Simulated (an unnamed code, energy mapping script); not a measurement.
# MnN in the zinc-blende structure: J from the energies of magnetic orders

How strongly do the moments of MnN in the zinc-blende structure couple under PBE+U (4 eV)? The plan is to run several orders and fit a Heisenberg model.

Program: the unnamed code. Level of theory: PBE with U = 4 eV on Mn d, ortho-atomic projectors; plane waves, U on orthogonalised atomic orbitals unless named otherwise, collinear spin, no spin–orbit coupling. Results are calculated unless marked as measured.

## (1) The starting structure

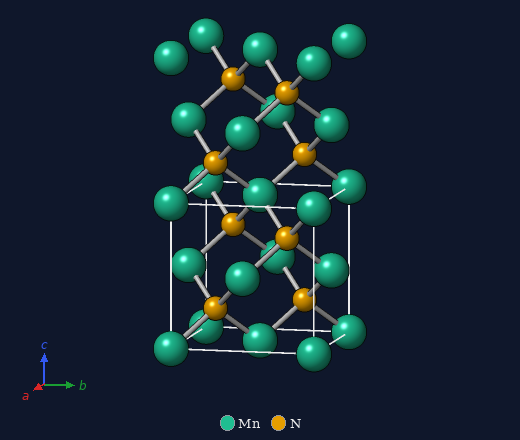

The cell as given, slightly off an axis (manganese teal, nitrogen orange). 1×1×2 cells are drawn. This picture shows the conventional cell, with its axes. Bonds to atoms that aren't drawn are left out. Some periodic images of atoms are drawn too.

This cell was built for the study (zincblende prototype, lattice guessed from radii), not taken from an experiment; the compound need not form in this structure.

The cell was relaxed beforehand in the unnamed code under PBE with U = 4 eV on Mn d, ortho-atomic projectors, from parallel moments.

The U corrects the self-interaction that lets semilocal functionals spread d and f electrons too far. Its value here is typed, not computed.

## (2) Order 1: parallel, cell A of 4 atoms

The parallel order is the zero of energy for this cell and mesh.

Contents of input.yaml:

```yaml
crystal:
  lattice:
    - [0.0, -2.349605873, -2.349605873]
    - [0.0, 2.349605873, -2.349605873]
    - [4.699211746, 0.0, 0.0]
  atoms:
    - { symbol: Mn, position: [0.5, 0.5, 0.5], spin: 4.5 }
    - { symbol: Mn, position: [0.0, 0.0, 0.0], spin: 4.5 }
    - { symbol: "N", position: [0.0, 0.5, 0.75] }
    - { symbol: "N", position: [0.5, 0.0, 0.25] }
magnetization:
  spin_polarized: true
kpoints:
  mp_grid: { grid: [11, 11, 8] }
hamiltonian:
  xc: pbe
  hubbard:
    sites: [{ species: Mn, l: d, u_eff: 4.0 }]
    projectors: ortho-atomic
scf:
  occupations: { method: fermi_dirac, width: 0.05 }
  max_iter: 4
output:
  eigenvalues: true
```

On the command line:

```
dft run input.yaml --threads 4 --pin off --max-ram 8192MiB --backend cpu --events-out ev --progress --plain --runs-dir out
```

Numbers of over 12 decimals in the logs are rounded to 6 here.

Output:

```text
Engine: dft, aarch64-unknown-linux-gnu
Pseudopotentials: kind: paw
Pseudopotential: Mn, paw, valence charge 15, recommended cutoff 420 eV (normal), Mn.paw
Pseudopotential: N, paw, valence charge 5, recommended cutoff 420 eV (normal), N.paw
Functional definition: PBE
  parameter kappa = 0.804
  parameter beta = 0.066725
  exchange = pbe_x(kappa = kappa, mu = beta*pi^2/3)
  correlation = pbe_c(beta = beta)
Crystal: 4 atoms, lattice volume = 51.885 Å³
Basis set: ecut = 420 eV, 1023 PW (Γ)
Bands: 30, of which v1, the nominal top of the filled ones, is band 20 counted from 1 (19 counted from 0)
Symmetry: 16 space group operations
Space group: F-43m (ITA 216), of the structure as read, at distance tolerance 3.7e-5 Å
Magnetic group: BNS 216.74 (UNI 1576), of the structure as read, at distance tolerance 3.7e-5 Å
k-points: 105 of 968 (time reversal used)
Non-local potential: Mn, projectors of the file, l = 0: 3, l = 1: 2, l = 2: 3, l = 3: 1
Non-local potential: N, projectors of the file, l = 0: 2, l = 1: 2, l = 2: 1
PAW form: soft (Blöchl's): semilocal exchange-correlation on the pseudo side does not see the compensation charge
PAW one-centre angular grid: Mn, 590 points (default); XC on 64 Gauss nodes
PAW one-centre angular grid: N, 110 points (default); XC on 64 Gauss nodes
Initial density: superposition of atomic densities (chi_scale 0.1, normalization cell, long waves kept (reshape's long-wave potential 0.00 eV rms))
Starting moments: Σ|m| = 9 μB on 2 of 4 sites
Initial wavefunctions: pseudopotential atomic-orbital guess
Functional: x = pbe(κ = 0.804, μ = 0.219515), c = pbe(β = 0.066725)
SCF iter   1: F=—  HF=-8561.549962 eV  |F-HF|=—  |Δ(HF+E_count)|=         —  Δρ=5.13e-2 (↑3.84e-2 ↓5.13e-2)  dr2=2.45e0  dr2_m=3.80e-1  M=8.000 μB ∫|m|=9.252 μB  β_m=1.00  ethr=3.10e-3  ⟨swp⟩=4.7  Hψ=21030  notcnv=0
preconditioner: auto → Kerker (q_TF=auto, 2.613 Å⁻¹)  [metal: Δε(μ)=0.024 eV  Ē_g=10.798 eV  σ=0.050 eV  W_gap=0.12  n_scr=14 (ndim 8)  ℏωp=25.3 eV  f_vac=0.000  D(μ)=1.78/eV (n_scr^D=14)]
spin=Collinear: Kerker preconditioning applied to the charge; magnetization (m = ρ↑ − ρ↓) channel mixes plain (no charge-response kernel on spin).
SCF iter   2: F=—  HF=-8562.033286 eV  |F-HF|=—  |Δ(HF+E_count)|=   4.83e-1  Δρ=2.23e-2 (↑2.23e-2 ↓2.09e-2)  dr2=1.05e0  dr2_m=2.03e-2  M=8.000 μB ∫|m|=9.479 μB  β_m=1.00  ethr=3.10e-3  ⟨swp⟩=5.1  Hψ=44755  notcnv=0
SCF iter   3: F=—  HF=-8561.933654 eV  |F-HF|=—  |Δ(HF+E_count)|=   9.96e-2  Δρ=1.22e-2 (↑1.22e-2 ↓9.98e-3)  dr2=2.23e-1  dr2_m=8.67e-3  M=8.000 μB ∫|m|=9.508 μB  β_m=0.30  ethr=2.62e-3  ⟨swp⟩=4.8  Hψ=43822  notcnv=0
SCF iter   4: F=—  HF=-8561.972104 eV  |F-HF|=—  |Δ(HF+E_count)|=   3.84e-2  Δρ=8.02e-3 (↑8.02e-3 ↓5.22e-3)  dr2=4.31e-2  dr2_m=6.35e-3  M=8.000 μB ∫|m|=9.509 μB  β_m=0.30  ethr=5.56e-4  ⟨swp⟩=4.2  Hψ=38498  notcnv=0
Occupation matrices written to <dir>
Error: did not converge after 4 iterations: onsite_residual = 1.73e-1 (threshold 1.00e-7), under the density mixer `msr1`, which `scf.mixing.algorithm: auto` chose by the deck's other keys (type `scf.mixing.algorithm: msr1` to keep it); raise `scf.max_iter`, which need not help a stalled SCF, or adjust the mixing (`scf.mixing`) or, under a smearing, its width (`scf.occupations.width`, in either direction: another width is another result); this SCF holds its density and magnetisation to the symmetry operations that it keeps, and cannot end on a state that breaks one of them: if the state sought breaks one, re-run with `crystal.symmetry.detect: [rest of the remark cut]
```

Run time: 10 s. Hardware: 4 threads of Arm Neoverse V1, shared host; peak memory 0.53 GiB.

In the SCF lines HF is the Harris–Foulkes energy and dr2 the Hartree energy of the density residual, in eV; the loop may stop once dr2 is under the threshold and the program's other checks hold. Hψ counts applications of the Hamiltonian.

The run stopped without converging, so none of its numbers is a property of the system.

The program's message: “Error: did not converge after 4 iterations: onsite_residual = 1.73e-1 (threshold 1.00e-7), under the density mixer `msr1`, which `scf.mixing.algorithm: auto` chose by the deck's other keys (type `scf. …”

The fault put into the input: too few SCF iterations.

## (3) Parallel start in cell B (4 atoms)

The parallel order again, as the reference for this cell.

input.yaml, the sections that differ from step 2:

```yaml
crystal:
  lattice:
    - [0.0, -2.349605873, -2.349605873]
    - [-2.349605873, 0.0, -2.349605873]
    - [2.349605873, 2.349605873, -4.699211746]
  atoms:
    - { symbol: Mn, position: [0.5, 0.5, 0.5], spin: 4.5 }
    - { symbol: Mn, position: [0.0, 0.0, 0.0], spin: 4.5 }
    - { symbol: "N", position: [0.125, 0.125, 0.625] }
    - { symbol: "N", position: [0.625, 0.625, 0.125] }
kpoints:
  mp_grid: { grid: [13, 13, 13] }
# magnetization, hamiltonian, scf, output: as in step 2
```

Output:

```text
Engine: dft, aarch64-unknown-linux-gnu
Pseudopotentials: kind: paw
Pseudopotential: Mn, paw, valence charge 15, recommended cutoff 420 eV (normal), Mn.paw
Pseudopotential: N, paw, valence charge 5, recommended cutoff 420 eV (normal), N.paw
Functional definition: PBE
  parameter kappa = 0.804
  parameter beta = 0.066725
  exchange = pbe_x(kappa = kappa, mu = beta*pi^2/3)
  correlation = pbe_c(beta = beta)
Crystal: 4 atoms, lattice volume = 51.885 Å³
Basis set: ecut = 420 eV, 1033 PW (Γ)
Bands: 30, of which v1, the nominal top of the filled ones, is band 20 counted from 1 (19 counted from 0)
Symmetry: 12 space group operations
Space group: F-43m (ITA 216), of the structure as read, at distance tolerance 3.7e-5 Å
Magnetic group: BNS 216.74 (UNI 1576), of the structure as read, at distance tolerance 3.7e-5 Å
k-points: 231 of 2197 (time reversal used)
Non-local potential: Mn, projectors of the file, l = 0: 3, l = 1: 2, l = 2: 3, l = 3: 1
Non-local potential: N, projectors of the file, l = 0: 2, l = 1: 2, l = 2: 1
PAW form: soft (Blöchl's): semilocal exchange-correlation on the pseudo side does not see the compensation charge
PAW one-centre angular grid: Mn, 590 points (default); XC on 64 Gauss nodes
PAW one-centre angular grid: N, 110 points (default); XC on 64 Gauss nodes
Initial density: superposition of atomic densities (chi_scale 0.1, normalization cell, long waves kept (reshape's long-wave potential 0.00 eV rms))
Starting moments: Σ|m| = 9 μB on 2 of 4 sites
Initial wavefunctions: pseudopotential atomic-orbital guess
Functional: x = pbe(κ = 0.804, μ = 0.219515), c = pbe(β = 0.066725)
SCF iter   1: F=—  HF=-8561.550188 eV  |F-HF|=—  |Δ(HF+E_count)|=         —  Δρ=5.13e-2 (↑3.83e-2 ↓5.13e-2)  dr2=2.45e0  dr2_m=3.80e-1  M=8.000 μB ∫|m|=9.251 μB  β_m=1.00  ethr=3.10e-3  ⟨swp⟩=5.0  Hψ=46913  notcnv=0
preconditioner: auto → Kerker (q_TF=auto, 2.613 Å⁻¹)  [metal: Δε(μ)=0.005 eV  Ē_g=10.804 eV  σ=0.050 eV  W_gap=0.02  n_scr=16 (ndim 8)  ℏωp=25.3 eV  f_vac=0.000  D(μ)=1.70/eV (n_scr^D=16)]
spin=Collinear: Kerker preconditioning applied to the charge; magnetization (m = ρ↑ − ρ↓) channel mixes plain (no charge-response kernel on spin).
SCF iter   2: F=—  HF=-8562.034170 eV  |F-HF|=—  |Δ(HF+E_count)|=   4.84e-1  Δρ=2.23e-2 (↑2.23e-2 ↓2.09e-2)  dr2=1.05e0  dr2_m=2.03e-2  M=8.000 μB ∫|m|=9.478 μB  β_m=1.00  ethr=3.10e-3  ⟨swp⟩=5.1  Hψ=99258  notcnv=0
SCF iter   3: F=—  HF=-8561.934270 eV  |F-HF|=—  |Δ(HF+E_count)|=   9.99e-2  Δρ=1.22e-2 (↑1.22e-2 ↓9.97e-3)  dr2=2.22e-1  dr2_m=8.68e-3  M=8.000 μB ∫|m|=9.507 μB  β_m=0.30  ethr=2.62e-3  ⟨swp⟩=4.9  Hψ=97617  notcnv=0
SCF iter   4: F=—  HF=-8561.972730 eV  |F-HF|=—  |Δ(HF+E_count)|=   3.85e-2  Δρ=8.01e-3 (↑8.01e-3 ↓5.22e-3)  dr2=4.30e-2  dr2_m=6.35e-3  M=8.000 μB ∫|m|=9.508 μB  β_m=0.30  ethr=5.55e-4  ⟨swp⟩=4.2  Hψ=84506  notcnv=0
Occupation matrices written to <dir>
Error: did not converge after 4 iterations: onsite_residual = 1.73e-1 (threshold 1.00e-7), under the density mixer `msr1`, which `scf.mixing.algorithm: auto` chose by the deck's other keys (type `scf.mixing.algorithm: msr1` to keep it); raise `scf.max_iter`, which need not help a stalled SCF, or adjust the mixing (`scf.mixing`) or, under a smearing, its width (`scf.occupations.width`, in either direction: another width is another result); this SCF holds its density and magnetisation to the symmetry operations that it keeps, and cannot end on a state that breaks one of them: if the state sought breaks one, re-run with `crystal.symmetry.detect: [rest of the remark cut]
```

Wall time 22 s (4 threads); peak memory 0.86 GiB.

The run stopped without converging, so none of its numbers is a property of the system.

The program's message: “Error: did not converge after 4 iterations: onsite_residual = 1.73e-1 (threshold 1.00e-7), under the density mixer `msr1`, which `scf.mixing.algorithm: auto` chose by the deck's other keys (type `scf. …”

The fault put into the input: too few SCF iterations.

## (4) Parallel start in cell C (6 atoms)

A new cell needs its own zero of energy.

input.yaml, the sections that differ from step 3:

```yaml
crystal:
  lattice:
    - [0.0, 2.349605873, 2.349605873]
    - [0.0, 2.349605873, -2.349605873]
    - [-7.048817619, -2.349605873, 0.0]
  atoms:
    - { symbol: Mn, position: [0.0, 0.0, 0.0], spin: 4.5 }
    - { symbol: Mn, position: [0.333333333, 0.333333333, 0.666666667], spin: 4.5 }
    - { symbol: Mn, position: [0.666666667, 0.666666667, 0.333333333], spin: 4.5 }
    - { symbol: "N", position: [0.416666667, 0.916666667, 0.833333333] }
    - { symbol: "N", position: [0.75, 0.25, 0.5] }
    - { symbol: "N", position: [0.083333333, 0.583333333, 0.166666667] }
kpoints:
  mp_grid: { grid: [11, 11, 11] }
# magnetization, hamiltonian, scf, output: as in step 3
```

Output:

```text
Engine: dft, aarch64-unknown-linux-gnu
Pseudopotentials: kind: paw
Pseudopotential: Mn, paw, valence charge 15, recommended cutoff 420 eV (normal), Mn.paw
Pseudopotential: N, paw, valence charge 5, recommended cutoff 420 eV (normal), N.paw
Functional definition: PBE
  parameter kappa = 0.804
  parameter beta = 0.066725
  exchange = pbe_x(kappa = kappa, mu = beta*pi^2/3)
  correlation = pbe_c(beta = beta)
Crystal: 6 atoms, lattice volume = 77.828 Å³
Basis set: ecut = 420 eV, 1531 PW (Γ)
[...]
Occupation matrices written to <dir>
Error: did not converge after 4 iterations: onsite_residual = 2.59e-1 (threshold 1.00e-7), under the density mixer `msr1`, which `scf.mixing.algorithm: auto` chose by the deck's other keys (type `scf.mixing.algorithm: msr1` to keep it); raise `scf.max_iter`, which need not help a stalled SCF, or adjust the mixing (`scf.mixing`) or, under a smearing, its width (`scf.occupations.width`, in either direction: another width is another result); this SCF holds its density and magnetisation to the symmetry operations that it keeps, and cannot end on a state that breaks one of them: if the state sought breaks one, re-run with `crystal.symmetry.detect: [rest of the remark cut]
```

Run time: 29 s. Hardware: 4 threads; peak memory 0.84 GiB.

The run stopped without converging, so none of its numbers is a property of the system.

The program's message: “Error: did not converge after 4 iterations: onsite_residual = 2.59e-1 (threshold 1.00e-7), under the density mixer `msr1`, which `scf.mixing.algorithm: auto` chose by the deck's other keys (type `scf. …”

The fault put into the input: too few SCF iterations.

## (5) Run 4 (parallel; cell D, 6 atoms)

The parallel order again, as the reference for this cell.

input.yaml, the sections that differ from step 4:

```yaml
crystal:
  lattice:
    - [0.0, -2.349605873, -2.349605873]
    - [-4.699211746, 0.0, 0.0]
    - [2.349605873, 4.699211746, -2.349605873]
  atoms:
    - { symbol: Mn, position: [0.666666667, 0.666666667, 0.333333333], spin: 4.5 }
    - { symbol: Mn, position: [0.333333333, 0.333333333, 0.666666667], spin: 4.5 }
    - { symbol: Mn, position: [0.0, 0.0, 0.0], spin: 4.5 }
    - { symbol: "N", position: [0.166666667, 0.416666667, 0.333333333] }
    - { symbol: "N", position: [0.833333333, 0.083333333, 0.666666667] }
    - { symbol: "N", position: [0.5, 0.75, 0.0] }
# magnetization, kpoints, hamiltonian, scf, output: as in step 4
```

Output:

```text
Engine: dft, aarch64-unknown-linux-gnu
Pseudopotentials: kind: paw
Pseudopotential: Mn, paw, valence charge 15, recommended cutoff 420 eV (normal), Mn.paw
Pseudopotential: N, paw, valence charge 5, recommended cutoff 420 eV (normal), N.paw
Functional definition: PBE
  parameter kappa = 0.804
  parameter beta = 0.066725
  exchange = pbe_x(kappa = kappa, mu = beta*pi^2/3)
  correlation = pbe_c(beta = beta)
Crystal: 6 atoms, lattice volume = 77.828 Å³
Basis set: ecut = 420 eV, 1543 PW (Γ)
[...]
Occupation matrices written to <dir>
Error: did not converge after 4 iterations: onsite_residual = 2.59e-1 (threshold 1.00e-7), under the density mixer `msr1`, which `scf.mixing.algorithm: auto` chose by the deck's other keys (type `scf.mixing.algorithm: msr1` to keep it); raise `scf.max_iter`, which need not help a stalled SCF, or adjust the mixing (`scf.mixing`) or, under a smearing, its width (`scf.occupations.width`, in either direction: another width is another result); this SCF holds its density and magnetisation to the symmetry operations that it keeps, and cannot end on a state that breaks one of them: if the state sought breaks one, re-run with `crystal.symmetry.detect: [rest of the remark cut]
```

Run time: 48 s. Hardware: 4 threads; peak memory 1.3 GiB.

The run stopped without converging, so none of its numbers is a property of the system.

The program's message: “Error: did not converge after 4 iterations: onsite_residual = 2.59e-1 (threshold 1.00e-7), under the density mixer `msr1`, which `scf.mixing.algorithm: auto` chose by the deck's other keys (type `scf. …”

The fault put into the input: too few SCF iterations.

## (6) Parallel start in cell E (6 atoms)

The parallel order again, as the reference for this cell.

input.yaml, the sections that differ from step 5:

```yaml
crystal:
  lattice:
    - [0.0, 2.349605873, 2.349605873]
    - [-2.349605873, 0.0, -2.349605873]
    - [-4.699211746, -4.699211746, 4.699211746]
  atoms:
    - { symbol: Mn, position: [0.0, 0.0, 0.0], spin: 4.5 }
    - { symbol: Mn, position: [0.333333333, 0.666666667, 0.666666667], spin: 4.5 }
    - { symbol: Mn, position: [0.666666667, 0.333333333, 0.333333333], spin: 4.5 }
    - { symbol: "N", position: [0.333333333, 0.666666667, 0.916666667] }
    - { symbol: "N", position: [0.666666667, 0.333333333, 0.583333333] }
    - { symbol: "N", position: [0.0, 0.0, 0.25] }
kpoints:
  mp_grid: { grid: [12, 12, 5] }
# magnetization, hamiltonian, scf, output: as in step 5
```

Output:

```text
Engine: dft, aarch64-unknown-linux-gnu
Pseudopotentials: kind: paw
Pseudopotential: Mn, paw, valence charge 15, recommended cutoff 420 eV (normal), Mn.paw
Pseudopotential: N, paw, valence charge 5, recommended cutoff 420 eV (normal), N.paw
Functional definition: PBE
  parameter kappa = 0.804
  parameter beta = 0.066725
  exchange = pbe_x(kappa = kappa, mu = beta*pi^2/3)
  correlation = pbe_c(beta = beta)
Crystal: 6 atoms, lattice volume = 77.828 Å³
Basis set: ecut = 420 eV, 1539 PW (Γ)
[...]
Occupation matrices written to <dir>
Error: did not converge after 4 iterations: onsite_residual = 2.59e-1 (threshold 1.00e-7), under the density mixer `msr1`, which `scf.mixing.algorithm: auto` chose by the deck's other keys (type `scf.mixing.algorithm: msr1` to keep it); raise `scf.max_iter`, which need not help a stalled SCF, or adjust the mixing (`scf.mixing`) or, under a smearing, its width (`scf.occupations.width`, in either direction: another width is another result); this SCF holds its density and magnetisation to the symmetry operations that it keeps, and cannot end on a state that breaks one of them: if the state sought breaks one, re-run with `crystal.symmetry.detect: [rest of the remark cut]
```

Elapsed: 16 s, on 4 threads; peak memory 0.63 GiB.

The run stopped without converging, so none of its numbers is a property of the system.

The program's message: “Error: did not converge after 4 iterations: onsite_residual = 2.59e-1 (threshold 1.00e-7), under the density mixer `msr1`, which `scf.mixing.algorithm: auto` chose by the deck's other keys (type `scf. …”

The fault put into the input: too few SCF iterations.

## (7) Mapping onto a Heisenberg model

Each energy difference is a sum of couplings weighted by the pairs that the order reverses. A few near shells are fitted to the differences by least squares. Energies are those extrapolated to zero occupation width, not the free energies F.

No pair of orders in one cell converged with its signs kept, so no coupling can be fitted.

## (8) Results

| Item | Value |
| --- | --- |
| couplings | not obtained |

**Reading.** The runs did not converge or finish, so there are no energies to compare. The fault in the inputs: too few SCF iterations.

[Logs and program files are shortened in this print: banners, set-up blocks, solver, clock and traceback lines can be left out without a mark of their own.]

[Logs are printed without paths, hosts, clocks, repeated set-up lines and the standing remarks that a program may print on its own settings, such as how far it seeks lower states.]

[Hosts, paths, dates, database ids (printed as entryN), source tags and the programs' standing remarks are cut or masked in the printed files.]

[Where a cell is said to come from a database of computed structures, the database is the Materials Project.]
